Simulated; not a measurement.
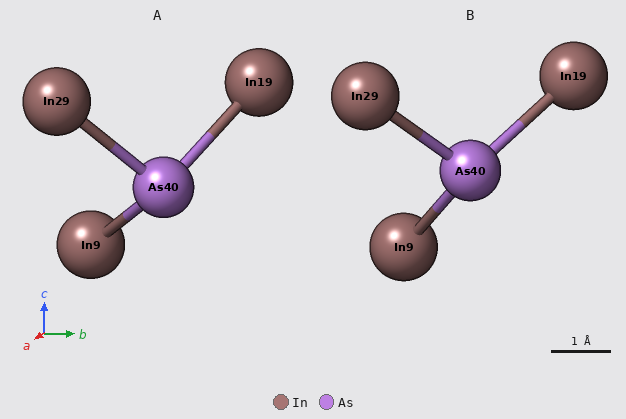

Two geometries of a defect cell of composition In$_{31}$As$_{31}$, drawn at one scale. One is the start of a relaxation, the other its converged end. Style: ball-and-stick. Shown: the atoms within 4.2 Å of the atom that moves most (axes of the cell of the calculation (origin shifted)), slightly off an axis.

Level of theory: DFT, PBEsol, PAW, plane waves. Settings: plane-wave cutoff 420 eV; k-point mesh 1 × 1 × 1; mesh shifted by (0.25, 0.25, 0.25); collinear spin; atoms relaxed in a fixed cell; force threshold 0.03 eV/Å; at most 80 steps.

> Which geometry has the lower energy?

Structure A is the relaxed one. Over 4 geometry steps the energy falls by 0.678 eV per cell of the calculation. The largest force component goes from 0.6 to 0.0093 eV/Å. The atom that moves furthest is As40 (0.33 Å along [1 1 −2]). Largest moves by element: As 0.33 Å, In 0.30 Å. The cell stays as it was. Some distances before and after: In19–As40 2.586 → 2.642 Å, In29–As40 2.600 → 2.643 Å, In9–As40 2.647 → 2.615 Å. Bond angles that change, for instance: In19–As40–In29 111.2° → 103.3°, In9–As40–In29 109.9° → 104.1°, In9–As40–In19 109.2° → 104.0°. The run took 7.1 s on 1 × NVIDIA GB200 with 8 threads of Arm Neoverse-V2, peak memory 2.3 GiB.
